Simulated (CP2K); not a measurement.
# CHF3O (SMILES OC(F)(F)F) at PM6

What is the vertical singlet–triplet gap of CHF3O at PM6? 

The results are computed with CP2K 2026.2.

2 further runs of the same task are left out: 2 set aside as unsound or not needed.

### 1 The molecule

CHF3O: 6 atoms, total charge 0, spin state singlet. As SMILES, `OC(F)(F)F`. The coordinates come from a PBE0-D4/def2-TZVP relaxation.

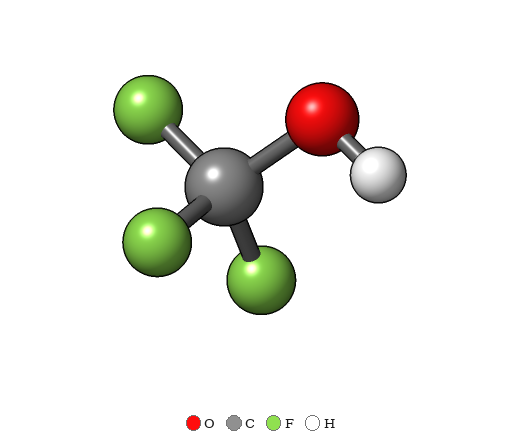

The structure, seen from a chosen angle (oxygen red, carbon grey, fluorine green, hydrogen white).

### 2 Energy and gradient at PM6

molecule.xyz reads:

```xyz
6

O     -0.272600     0.227700     1.031400
C      0.125200    -0.213300    -0.170600
F     -0.888500    -0.292300    -1.043300
F      0.648600    -1.415600    -0.023800
F      1.044300     0.587700    -0.726600
H     -0.657000     1.105900     0.933000
```

mol.inp reads:

```
&GLOBAL
  PROJECT mol
  RUN_TYPE ENERGY_FORCE
  PRINT_LEVEL MEDIUM
&END GLOBAL

&FORCE_EVAL
  METHOD QUICKSTEP
  &DFT
    CHARGE 0
    MULTIPLICITY 1
    ! Quickstep
    &QS
      METHOD PM6
      EPS_DEFAULT 1.0E-10
      &SE
        &COULOMB
          CUTOFF [angstrom] 50
          RC_RANGE [angstrom] 0
        &END COULOMB
        &EXCHANGE
          CUTOFF [angstrom] 50
          RC_RANGE [angstrom] 0
        &END EXCHANGE
      &END SE
    &END QS
    ! cluster boundary conditions
    &POISSON
      PERIODIC NONE
      POISSON_SOLVER ANALYTIC
    &END POISSON
    ! SCF settings
    &SCF
      SCF_GUESS ATOMIC
      EPS_SCF 1.0E-07
      MAX_SCF 80
      ADDED_MOS 4
      &DIAGONALIZATION
        ALGORITHM STANDARD
      &END DIAGONALIZATION
      &MIXING
        METHOD DIRECT_P_MIXING
        ALPHA 0.4
      &END MIXING
    &END SCF
    ! extra output
    &PRINT
      &MOMENTS
        PERIODIC F
        REFERENCE COM
        MAX_MOMENT 1
      &END MOMENTS
      &MO ON
        ENERGIES T
        OCCUPATION_NUMBERS T
        NDIGITS 6
        &EACH
          QS_SCF 0
        &END EACH
        ADD_LAST NUMERIC
      &END MO
      &HIRSHFELD OFF
      &END HIRSHFELD
    &END PRINT
  &END DFT
  &SUBSYS
    ! box in angstrom
    &CELL
      ABC [angstrom] 9.9 10.5 10.1
      PERIODIC NONE
    &END CELL
    &TOPOLOGY
      COORD_FILE_NAME molecule.xyz
      COORD_FILE_FORMAT XYZ
      &CENTER_COORDINATES
      &END CENTER_COORDINATES
    &END TOPOLOGY
  &END SUBSYS
  ! extra output
  &PRINT
    &FORCES ON
    &END FORCES
  &END PRINT
&END FORCE_EVAL
```

Started as:

```
OMP_NUM_THREADS=1 cp2k.psmp -i mol.inp > mol.out 2>&1
```

Log:

```text
CP2K| version string:                                       CP2K version 2026.2
[...]
 GLOBAL| Method name                                                        CP2K
[...]
 GLOBAL| Run type                                                   ENERGY_FORCE
[...]
                             - Atoms:                                          6
[...]
                             - Spherical basis functions:                     21
[...]
 Number of electrons:                                                         32
[...]
     1 P_Mix/Diag. 0.40E+00    0.0     0.66382575       -62.9205994040 -6.29E+01
[...]
    19 DIIS/Diag.  0.11E-06    0.0     0.00000008       -67.6956417500 -3.55E-13
  *** SCF run converged in    19 steps ***
  Core-core repulsion energy [eV]:                           2704.52904291228697
  Core Hamiltonian energy [eV]:                             -3090.37686164846764
  Two-electron integral energy [eV]:                        -2912.48854867742148
  Electronic energy [eV]:                                   -4546.62113598717860
  Total energy [eV]:                                        -1842.09209307489141
  Atomic reference energy [eV]:                              1832.75852163871969
  Heat of formation [kcal/mol]:                              -215.23728759949401
[...]
 SE_DIPOLE| Moment [Debye]          0.72812693      -1.49439643      -0.28367693
 SE_DIPOLE| Derivative [a.u.]       0.00000000       0.00000000       0.00000000
 ENERGY| Total FORCE_EVAL ( QS ) energy [hartree]            -67.695641749989846
 FORCES| Atomic forces [hartree/bohr]
 FORCES|   Atom     x               y               z               |f|
 FORCES|      1 -2.79588040E-03  1.34991306E-03  1.33617631E-02   1.37177231E-02
 FORCES|      2  1.02155945E-02 -1.26033393E-02 -2.72134277E-02   3.16823797E-02
 FORCES|      3  5.63096243E-03 -6.81869900E-04  2.54915994E-03   6.21859316E-03
 FORCES|      4  1.47870703E-03 -2.42008507E-03 -2.30421442E-03   3.65414700E-03
 FORCES|      5 -3.68482330E-03 -4.92102378E-03  1.04132392E-03   6.23528293E-03
 FORCES|      6 -1.08445603E-02  1.92764050E-02  1.25653952E-02   2.54376382E-02
 FORCES| Sum    -3.74700271E-16 -1.47104551E-15 -8.88178420E-16
 FORCES| Total atomic force                                       1.75875981E-15
[...]
```

Run time: 1.1 s. Hardware: 1 thread of Intel Xeon Platinum 8259CL at 2.50GHz (Skylake/Cascade Lake), shared host; peak memory 0.18 GiB.

### 3 The triplet

molecule.xyz is that of step 2.

run.inp reads:

```
&GLOBAL
   PROJECT_NAME run
   RUN_TYPE ENERGY_FORCE
   PRINT_LEVEL MEDIUM
&END

&FORCE_EVAL
   METHOD QS
   &DFT
      CHARGE 0
      MULTIPLICITY 3
      UNRESTRICTED_KOHN_SHAM T
      &QS
         METHOD PM6
         EPS_DEFAULT 1.0E-10
         &SE
            &COULOMB
               CUTOFF [angstrom] 50
               RC_RANGE [angstrom] 0
            &END
            &EXCHANGE
               CUTOFF [angstrom] 50
               RC_RANGE [angstrom] 0
            &END
         &END
      &END
      # no periodic images
      &POISSON
         PERIODIC NONE
         POISSON_SOLVER ANALYTIC
      &END
      &SCF
         SCF_GUESS ATOMIC
         EPS_SCF 1.0E-07
         MAX_SCF 100
         ADDED_MOS 4
         &DIAGONALIZATION
            ALGORITHM STANDARD
         &END
         &MIXING
            METHOD DIRECT_P_MIXING
            ALPHA 0.4
         &END
      &END
      # extra output
      &PRINT
         &MOMENTS
            PERIODIC F
            REFERENCE COM
            MAX_MOMENT 1
         &END
         &MO ON
            ENERGIES T
            OCCUPATION_NUMBERS T
            NDIGITS 6
            &EACH
               QS_SCF 0
            &END
            ADD_LAST NUMERIC
         &END
         &HIRSHFELD OFF
         &END
      &END
   &END
   &SUBSYS
      &CELL
         ABC [angstrom] 9.9 10.5 10.1
         PERIODIC NONE
      &END
      &TOPOLOGY
         COORD_FILE_NAME molecule.xyz
         COORD_FILE_FORMAT XYZ
         &CENTER_COORDINATES
         &END
      &END
   &END
   &PRINT
      &FORCES ON
      &END
   &END
&END
```

Started as:

```
OMP_NUM_THREADS=1 cp2k.psmp -i run.inp -o run.out
```

Log:

```text
CP2K| version string:                                       CP2K version 2026.2
[...]
 GLOBAL| Method name                                                        CP2K
[...]
 GLOBAL| Run type                                                   ENERGY_FORCE
[...]
                             - Atoms:                                          6
[...]
                             - Spherical basis functions:                     21
[...]
 Number of electrons:                                                         17
[...]
     1 P_Mix/Diag. 0.40E+00    0.0     0.57418565       -62.9205994040 -6.29E+01
[...]
    27 DIIS/Diag.  0.90E-07    0.0     0.00000009       -67.5266209201 -4.83E-13
  *** SCF run converged in    27 steps ***
  Core-core repulsion energy [eV]:                           2704.52904291228697
  Core Hamiltonian energy [eV]:                             -3069.22288614748641
  Two-electron integral energy [eV]:                        -2945.59791831496977
  Electronic energy [eV]:                                   -4542.02184530497107
  Total energy [eV]:                                        -1837.49280239268455
  Atomic reference energy [eV]:                              1832.75852163871969
  Heat of formation [kcal/mol]:                              -109.17511642636926
[...]
 SE_DIPOLE| Moment [Debye]          1.28705096      -1.99622523      -2.30381870
 SE_DIPOLE| Derivative [a.u.]       0.00000000       0.00000000       0.00000000
 ENERGY| Total FORCE_EVAL ( QS ) energy [hartree]            -67.526620920088163
 FORCES| Atomic forces [hartree/bohr]
 FORCES|   Atom     x               y               z               |f|
 FORCES|      1 -3.10147099E-02  2.43099995E-02  1.21860432E-01   1.28073624E-01
 FORCES|      2  4.23854758E-02 -5.04835778E-02 -1.18229993E-01   1.35364144E-01
 FORCES|      3  2.72121982E-03 -4.78406547E-03 -5.66735208E-03   7.90007590E-03
 FORCES|      4  8.67354385E-03 -1.48501801E-02 -1.16934581E-02   2.07965183E-02
 FORCES|      5  3.33074568E-03 -4.49924470E-03 -5.54965783E-03   7.88262467E-03
 FORCES|      6 -2.60962752E-02  5.03070685E-02  1.92800294E-02   5.98626449E-02
 FORCES| Sum    -6.93889390E-16  1.22124533E-15  1.77635684E-15
 FORCES| Total atomic force                                       2.26458964E-15
[...]
```

Wall time 1.4 s (1 thread of Intel Xeon Platinum 8259CL at 2.50GHz (Skylake/Cascade Lake), shared host); peak memory 0.18 GiB.

### 4 Summary of results

At PM6:

| quantity | value |
| --- | --- |
| singlet: total energy | -67.69564 Eh |
| singlet: dipole moment | 1.69 D |
| singlet: HOMO energy | -13.33 eV |
| singlet: LUMO energy | 0.38 eV |
| singlet: HOMO–LUMO gap | 13.70 eV |
| singlet: heat of formation at this unrelaxed shape | -215.2 kcal/mol |
| singlet: largest force on an atom | 1.629 eV/Å |
| triplet: total energy | -67.52662 Eh |
| triplet: dipole moment | 3.31 D |
| triplet: HOMO energy (highest over α and β) | -8.70 eV |
| triplet: LUMO energy (lowest over α and β) | -4.04 eV |
| triplet: heat of formation at this unrelaxed shape | -109.2 kcal/mol |
| triplet: largest force on an atom | 6.961 eV/Å |
| vertical energy of the triplet above the singlet | 4.599 eV |

**Reading.** At this shape the triplet lies 4.60 eV (106 kcal/mol) above the singlet. The largest force (singlet) is 1.63 eV/Å: the shape isn't a stationary point for this species at this level.
